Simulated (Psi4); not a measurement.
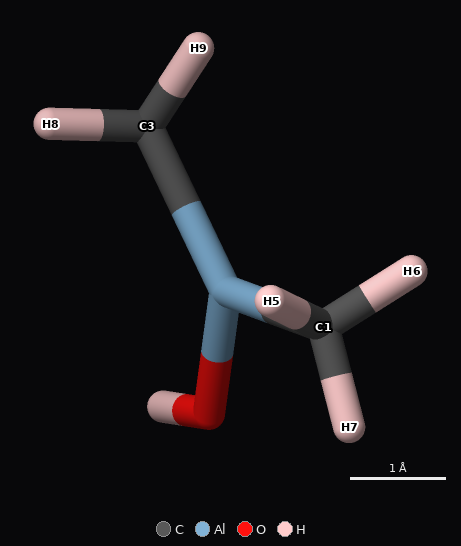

The input geometry (stick view, seen at a tilt; atoms are numbered from 1 in the order of the input). Sticks mark near contacts. Bond lengths as drawn: Al–C 1.95 Å, Al–O 1.70 Å, C–H 1.09 to 1.10 Å and H–O 0.96 Å.

# Single-point calculation, with input and output: C$_{2}$H$_{6}$AlO

- system: C$_{2}$H$_{6}$AlO, multiplicity 2
- method: PBE0/def2-TZVP, UKS, dispersion D4 (Psi4 1.11)

Output:
```
Psi4 1.11 release

   => Loading Basis Set <=

    Name: DEF2-TZVP
    Role: ORBITAL
    Keyword: BASIS

   => PBE0-D4(BJ,EEQ)ATM: Empirical Dispersion <=

        a1 =       0.400856
        a2 =       5.029288
       alp =      16.000000
        s6 =       1.000000
        s8 =       1.200655
        s9 =       1.000000
        ga =       3.000000
        gc =       2.000000
        wf =       6.000000

         ---------------------------------------------------------
                                   SCF
                              UKS Reference
                        1 Threads,   1525 MiB Core
         ---------------------------------------------------------

  ==> Geometry <==

    Molecular point group: c1
    Full point group: C1

    Geometry (in Angstrom), charge = 0, multiplicity = 2:

       Center              X                  Y                   Z               Mass
    ------------   -----------------  -----------------  -----------------  -----------------
         C            0.218452741829     1.746866852096    -0.768149682610    12.000000000000
         AL           0.004952741829    -0.009133147904     0.040950317390    26.981538530000
         C            0.771852741829    -0.521033147904     1.763350317390    12.000000000000
         O           -0.901547258171    -1.136733147904    -0.860849682610    15.994914619570
         H            1.272152741829     2.040366852096    -0.817449682610     1.007825032230
         H           -0.288647258171     2.516866852096    -0.176649682610     1.007825032230
         H           -0.191147258171     1.781366852096    -1.780149682610     1.007825032230
         H            1.764752741829    -0.963933147904     1.624750317390     1.007825032230
         H            0.901352741829     0.341166852096     2.423750317390     1.007825032230
         H           -1.074247258171    -2.026333147904    -0.557949682610     1.007825032230

  Running in c1 symmetry.

  Rotational constants: A =      0.20043  B =      0.17765  C =      0.09722 [cm^-1]
  Rotational constants: A =   6008.73775  B =   5325.74459  C =   2914.64485 [MHz]
  Nuclear repulsion =  145.930732720503812

  Charge       = 0
  Multiplicity = 2
  Electrons    = 39
  Nalpha       = 20
  Nbeta        = 19

  ==> Algorithm <==

  SCF Algorithm Type is DF.
  DIIS enabled.
  MOM disabled.
  Fractional occupation disabled.
  Guess Type is SAD.
  Energy threshold   = 1.00e-06
  Density threshold  = 1.00e-06
  Integral threshold = 1.00e-12

  ==> Primary Basis <==

  Basis Set: DEF2-TZVP
    Blend: DEF2-TZVP
    Number of shells: 70
    Number of basis functions: 166
    Number of Cartesian functions: 186
    Spherical Harmonics?: true
    Max angular momentum: 3

  ==> DFT Potential <==

   => LibXC <=

    Version 7.1.2

   => Composite Functional: PBE0-D4BJEEQATM <=

    PBE0-d4bjeeqatm Hyb-GGA Exchange-Correlation Functional

    Deriv               =              1
    GGA                 =           TRUE
    Meta                =          FALSE

    Exchange Hybrid     =           TRUE
    MP2 Hybrid          =          FALSE

   => Exchange Functionals <=

    0.7500   Perdew, Burke & Ernzerhof

   => Exact (HF) Exchange <=

    0.2500               HF

   => Correlation Functionals <=

    1.0000   Perdew, Burke & Ernzerhof

   => LibXC Density Thresholds  <==

    XC_HYB_GGA_XC_PBEH:  1.00E-15

   => Molecular Quadrature <=

    Radial Scheme          =       TREUTLER
    Pruning Scheme         =           NONE
    Nuclear Scheme         =       TREUTLER

    Blocking Scheme        =         OCTREE
    BS radius alpha        =              1
    Pruning alpha          =              1
    Radial Points          =             75
    Spherical Points       =            302
    Total Points           =         216958
    Total Blocks           =           1684
    Max Points             =            256
    Max Functions          =            162
    Weights Tolerance      =       1.00E-15

   => Loading Basis Set <=

    Name: (DEF2-TZVP AUX)
    Role: JKFIT
    Keyword: DF_BASIS_SCF

  ==> Integral Setup <==

  DFHelper Memory: AOs need 0.100 GiB; user supplied 0.391 GiB.
  SCF_SUBTYPE=INCORE selected. In-core MEM_DF algorithm will be used.
  Using in-core AOs.

  ==> MemDFJK: Density-Fitted J/K Matrices <==

    J tasked:                   Yes
    K tasked:                   Yes
    wK tasked:                   No
    Memory [MiB]:               400
    Algorithm:                 Core
    Schwarz Cutoff:           1E-12
    Mask sparsity (%):       2.7508
    Fitting Condition:        1E-10

   => Auxiliary Basis Set <=

  Basis Set: (DEF2-TZVP AUX)
    Blend: DEF2-UNIVERSAL-JKFIT
    Number of shells: 149
    Number of basis functions: 463
    Number of Cartesian functions: 546
    Spherical Harmonics?: true
    Max angular momentum: 4

  Cached 100.0% of DFT collocation blocks in 0.727 [GiB].

  Minimum eigenvalue in the overlap matrix is 1.6378077293E-03.
  Reciprocal condition number of the overlap matrix is 2.3242976409E-04.
    Using symmetric orthogonalization.

  ==> Pre-Iterations <==

  SCF Guess: Superposition of Atomic Densities via on-the-fly atomic UHF (no occupation information).

   -------------------------
    Irrep   Nso     Nmo
   -------------------------
     A        166     166
   -------------------------
    Total     166     166
   -------------------------

  ==> Iterations <==

                           Total Energy        Delta E     RMS |[F,P]|

   @DF-UKS iter SAD:  -396.16186839861297   -3.96162e+02   0.00000e+00
   @DF-UKS iter   1:  -396.68003505843348   -5.18167e-01   6.92989e-03 ADIIS/DIIS
   @DF-UKS iter   2:  -396.18764577020869    4.92389e-01   9.12735e-03 ADIIS/DIIS
   @DF-UKS iter   3:  -397.21394645964091   -1.02630e+00   1.85027e-03 ADIIS/DIIS
   @DF-UKS iter   4:  -397.24893809335464   -3.49916e-02   4.71931e-04 ADIIS/DIIS
   @DF-UKS iter   5:  -397.25179313673158   -2.85504e-03   8.04096e-05 DIIS
   @DF-UKS iter   6:  -397.25185260665700   -5.94699e-05   2.87745e-05 DIIS
   @DF-UKS iter   7:  -397.25186390840287   -1.13017e-05   1.02381e-05 DIIS
   @DF-UKS iter   8:  -397.25186573774380   -1.82934e-06   2.10217e-06 DIIS
   @DF-UKS iter   9:  -397.25186592462768   -1.86884e-07   9.04917e-07 DIIS
  Energy and wave function converged.

  ==> Post-Iterations <==

   Electrons on quadrature grid:
      Nalpha   =   19.9999938559 ; deviation = -6.144e-06
      Nbeta    =   18.9999968213 ; deviation = -3.179e-06
      Ntotal   =   38.9999906772 ; deviation = -9.323e-06

   @Spin Contamination Metric:   4.554661135E-03
   @S^2 Expected:                7.500000000E-01
   @S^2 Observed:                7.545546611E-01
   @S   Expected:                5.000000000E-01
   @S   Observed:                5.000000000E-01

    Orbital Energies [Eh]
    ---------------------

    Alpha Occupied:

       1A    -56.122812     2A    -19.176176     3A    -10.229415
       4A    -10.194703     5A     -4.155647     6A     -2.690740
       7A     -2.683967     8A     -2.681487     9A     -0.986657
      10A     -0.700921    11A     -0.687817    12A     -0.502919
      13A     -0.417286    14A     -0.406128    15A     -0.404106
      16A     -0.378060    17A     -0.332044    18A     -0.327421
      19A     -0.304617    20A     -0.264408

    Alpha Virtual:

      21A      0.002808    22A      0.005209    23A      0.054318
      24A      0.069406    25A      0.099407    26A      0.112307
      27A      0.121099    28A      0.131568    29A      0.138111
      30A      0.172379    31A      0.193780    32A      0.200146
      33A      0.211078    34A      0.225283    35A      0.240324
      36A      0.243119    37A      0.263437    38A      0.270104
      39A      0.284382    40A      0.301702    41A      0.327897
      42A      0.337210    43A      0.363749    44A      0.405160
      45A      0.437642    46A      0.456327    47A      0.467851
      48A      0.475939    49A      0.488859    50A      0.525540
      51A      0.546509    52A      0.550700    53A      0.557690
      54A      0.588065    55A      0.649052    56A      0.673293
      57A      0.703888    58A      0.726997    59A      0.754650
      60A      0.768202    61A      0.780774    62A      0.792029
      63A      0.806018    64A      0.819250    65A      0.838173
      66A      0.863061    67A      0.895015    68A      0.898238
      69A      0.976314    70A      0.981185    71A      0.997255
      72A      1.036953    73A      1.112178    74A      1.141090
      75A      1.152268    76A      1.169964    77A      1.179147
      78A      1.233097    79A      1.286333    80A      1.403594
      81A      1.445019    82A      1.513253    83A      1.549712
      84A      1.566501    85A      1.571263    86A      1.601966
      87A      1.628431    88A      1.666710    89A      1.722944
      90A      1.761110    91A      1.821737    92A      1.866916
      93A      1.903368    94A      1.938772    95A      1.947646
      96A      1.984996    97A      1.995877    98A      2.054205
      99A      2.091604   100A      2.120411   101A      2.155861
     102A      2.177583   103A      2.193985   104A      2.248028
     105A      2.296325   106A      2.311416   107A      2.314981
     108A      2.393136   109A      2.405412   110A      2.434165
     111A      2.484744   112A      2.525584   113A      2.576392
     114A      2.598007   115A      2.618877   116A      2.630820
     117A      2.718670   118A      2.735019   119A      2.800672
     120A      2.887977   121A      2.923711   122A      2.970872
     123A      3.069245   124A      3.100010   125A      3.121032
     126A      3.158876   127A      3.189174   128A      3.201248
     129A      3.225194   130A      3.247699   131A      3.255583
     132A      3.295071   133A      3.338100   134A      3.376665
     135A      3.420602   136A      3.471135   137A      3.530040
     138A      3.555965   139A      3.580977   140A      3.615348
     141A      3.646795   142A      3.889007   143A      4.219998
     144A      4.268283   145A      4.277584   146A      4.289615
     147A      4.373605   148A      5.166485   149A      5.184810
     150A      5.199205   151A      5.216325   152A      5.462602
     153A      5.513236   154A      6.304249   155A      6.421179
     156A      6.570441   157A      6.594366   158A      6.775648
     159A      7.099336   160A      8.227493   161A      9.283716
     162A      9.676001   163A      9.795238   164A     22.019855
     165A     22.271894   166A     43.550817

    Beta Occupied:

       1A    -56.122738     2A    -19.176181     3A    -10.214824
       4A    -10.194173     5A     -4.155540     6A     -2.690580
       7A     -2.683518     8A     -2.681535     9A     -0.986657
      10A     -0.697755    11A     -0.649771    12A     -0.502771
      13A     -0.408932    14A     -0.404677    15A     -0.401511
      16A     -0.373189    17A     -0.327224    18A     -0.326871
      19A     -0.289353

    Beta Virtual:

      20A     -0.088259    21A      0.007703    22A      0.008891
      23A      0.061260    24A      0.073650    25A      0.102862
      26A      0.113819    27A      0.122951    28A      0.134640
      29A      0.149864    30A      0.180986    31A      0.197072
      32A      0.205201    33A      0.217524    34A      0.239819
      35A      0.244251    36A      0.249507    37A      0.269664
      38A      0.272311    39A      0.292556    40A      0.308633
      41A      0.331070    42A      0.354782    43A      0.378621
      44A      0.416169    45A      0.441381    46A      0.461038
      47A      0.471753    48A      0.480878    49A      0.492440
      50A      0.527287    51A      0.554659    52A      0.556857
      53A      0.569819    54A      0.594031    55A      0.650624
      56A      0.679714    57A      0.705856    58A      0.736766
      59A      0.760431    60A      0.773589    61A      0.784947
      62A      0.798122    63A      0.808203    64A      0.821820
      65A      0.843826    66A      0.879604    67A      0.899563
      68A      0.908057    69A      0.981919    70A      0.996260
      71A      1.003859    72A      1.052911    73A      1.122764
      74A      1.150896    75A      1.161694    76A      1.178098
      77A      1.188824    78A      1.238706    79A      1.303108
      80A      1.406518    81A      1.486368    82A      1.514277
      83A      1.552653    84A      1.573957    85A      1.589423
      86A      1.602509    87A      1.631059    88A      1.685943
      89A      1.740427    90A      1.762612    91A      1.823830
      92A      1.873392    93A      1.907340    94A      1.945941
      95A      1.952597    96A      1.986991    97A      2.010256
      98A      2.059119    99A      2.092472   100A      2.123710
     101A      2.160624   102A      2.184096   103A      2.200778
     104A      2.257452   105A      2.303786   106A      2.314763
     107A      2.321550   108A      2.393962   109A      2.406146
     110A      2.437979   111A      2.491241   112A      2.527705
     113A      2.579867   114A      2.598892   115A      2.627202
     116A      2.634604   117A      2.731178   118A      2.749674
     119A      2.803986   120A      2.897179   121A      2.937466
     122A      3.004902   123A      3.093733   124A      3.140809
     125A      3.145558   126A      3.181011   127A      3.210068
     128A      3.217162   129A      3.238873   130A      3.267967
     131A      3.282252   132A      3.303217   133A      3.341228
     134A      3.401178   135A      3.437490   136A      3.490789
     137A      3.550724   138A      3.574440   139A      3.584508
     140A      3.626358   141A      3.666067   142A      3.889720
     143A      4.235550   144A      4.272860   145A      4.282763
     146A      4.303603   147A      4.374444   148A      5.166528
     149A      5.184865   150A      5.199240   151A      5.216388
     152A      5.462757   153A      5.513197   154A      6.304413
     155A      6.421319   156A      6.570633   157A      6.594448
     158A      6.775523   159A      7.099433   160A      8.228493
     161A      9.283798   162A      9.676232   163A      9.795778
     164A     22.036592   165A     22.272623   166A     43.550828

    Final Occupation by Irrep:
              A
    DOCC [    19 ]
    SOCC [     1 ]
    NA   [    20 ]
    NB   [    19 ]

  @DF-UKS Final Energy:  -397.25186592462768

   => Energetics <=

    Nuclear Repulsion Energy =            145.9307327205038121
    One-Electron Energy =                -837.8091816013749167
    Two-Electron Energy =                 325.0026003787398281
    DFT Exchange-Correlation Energy =     -30.3712411208802422
    Empirical Dispersion Energy =          -0.0047763016161080
    VV10 Nonlocal Energy =                  0.0000000000000000
    Total Energy =                       -397.2518659246276798

  UHF NO Occupations:
  HONO-2 :   18  A 1.9995913
  HONO-1 :   19  A 1.9985424
  HONO-0 :   20  A 1.0000000
  LUNO+0 :   21  A 0.0014576
  LUNO+1 :   22  A 0.0004087
  LUNO+2 :   23  A 0.0003255
  LUNO+3 :   24  A 0.0000810

Computation Completed

Properties will be evaluated at   0.000000,   0.000000,   0.000000 [a0]

Properties computed using the SCF density matrix

 Multipole Moments:

 ------------------------------------------------------------------------------------
     Multipole            Electronic (a.u.)      Nuclear  (a.u.)        Total (a.u.)
 ------------------------------------------------------------------------------------

 L = 1.  Multiply by 2.5417464519 to convert [e a0] to [Debye]
 Dipole X            :         -1.9175587            2.2262050            0.3086463
 Dipole Y            :         -3.4343672            3.4618030            0.0274357
 Dipole Z            :         -0.3385151            0.6293967            0.2908816
 Magnitude           :                                                    0.4250028

 ------------------------------------------------------------------------------------

	total time  =         21 seconds =       0.35 minutes

  Variable Map:
  ----------------------------------------------------------------------------
  "CURRENT ENERGY"                                  =>    -397.251865924628
  "CURRENT REFERENCE ENERGY"                        =>    -397.251865924628
  "DD SOLVATION ENERGY"                             =>       0.000000000000
  "DFT FUNCTIONAL TOTAL ENERGY"                     =>    -397.247089623012
  "DFT TOTAL ENERGY"                                =>    -397.251865924628
  "DFT VV10 ENERGY"                                 =>       0.000000000000
  "DFT XC ENERGY"                                   =>     -30.371241120880
  "DISPERSION CORRECTION ENERGY"                    =>      -0.004776301616
  "GRID ELECTRONS ALPHA"                            =>      19.999993855889
  "GRID ELECTRONS BETA"                             =>      18.999996821332
  "GRID ELECTRONS TOTAL"                            =>      38.999990677220
  "NUCLEAR REPULSION ENERGY"                        =>     145.930732720504
  "ONE-ELECTRON ENERGY"                             =>    -837.809181601375
  "PBE0-D4(BJ,EEQ)ATM DISPERSION CORRECTION ENERGY" =>      -0.004776301616
  "PCM POLARIZATION ENERGY"                         =>       0.000000000000
  "PE ENERGY"                                       =>       0.000000000000
  "SCF ITERATION ENERGY"                            =>    -397.251865924628
  "SCF ITERATIONS"                                  =>       9.000000000000
  "SCF TOTAL ENERGY"                                =>    -397.251865924628
  "TWO-ELECTRON ENERGY"                             =>     325.002600378740
  "XC GRID RADIAL POINTS"                           =>      75.000000000000
  "XC GRID SPHERICAL POINTS"                        =>     302.000000000000
  "XC GRID TOTAL POINTS"                            =>  216958.000000000000

  Array Variable Map:
  ----------------------------------------------------------------------------
  "CURRENT DIPOLE"                                  =>       0.308646252811 ... 0.290881616142 1 by 3
  "SCF DIPOLE"                                      =>       0.308646252811 ... 0.290881616142 1 by 3
  "SCF TOTAL ENERGIES"                              =>    -396.161868398613 ... -397.251865924628 1 by 10

    Psi4 run time: 0:00:20.80
```

This output came from the following input.

Input (input.in):
```
memory 1600 MB

molecule {
  0 2
  C     -0.015900     1.513700    -1.055700
  Al    -0.229400    -0.242300    -0.246600
  C      0.537500    -0.754200     1.475800
  O     -1.135900    -1.369900    -1.148400
  H      1.037800     1.807200    -1.105000
  H     -0.523000     2.283700    -0.464200
  H     -0.425500     1.548200    -2.067700
  H      1.530400    -1.197100     1.337200
  H      0.667000     0.108000     2.136200
  H     -1.308600    -2.259500    -0.845500
  symmetry c1
}

set {
  basis def2-TZVP
  reference uks
}

energy("pbe0-d4")
print_variables()
```

Run as:
```bash
psi4 input.in input.out -n 1
```

Summary:

```tsv
quantity	value
outcome	converged
total energy	−397.251866 hartree
dispersion energy	−0.004776 hartree
basis functions	166
⟨S²⟩	0.755
dipole moment	1.08 D
hardware	1 thread of Intel Xeon @ 2.50GHz (Skylake/Cascade Lake), 96 GiB of memory available, shared host
wall time	23 s
peak memory	1.1 GiB
```
